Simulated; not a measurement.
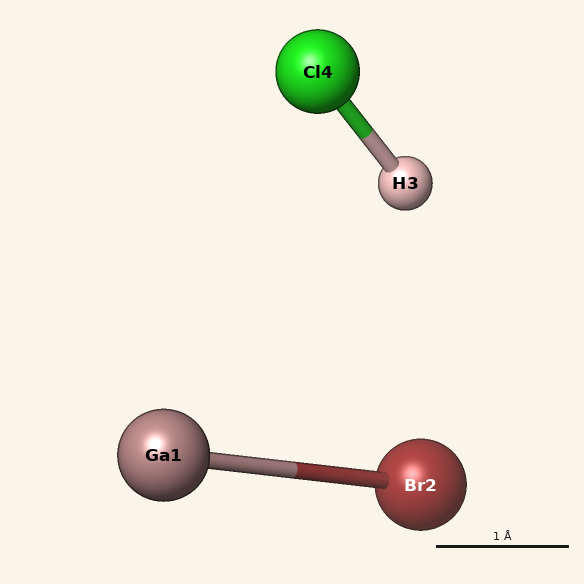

The computed structure is the end point of a PBE0-D4/def2-TZVP optimisation.

Which hydrogen bonds does the structure hold? Count O, N, F, S and Cl donors.

| D–H···A | D–H (Å) | H···A (Å) | angle (°) | kind |
| --- | --- | --- | --- | --- |
| Cl4–H3···Br2 | 1.30 | 2.43 | 145 | intermolecular |

The PBE0-D4/def2-TZVP run behind this (4 atoms in its input) took 54 s (wall time) on 2 threads of Intel Xeon Platinum 8375C. The host was shared, so the time is rough. The program was a development build.
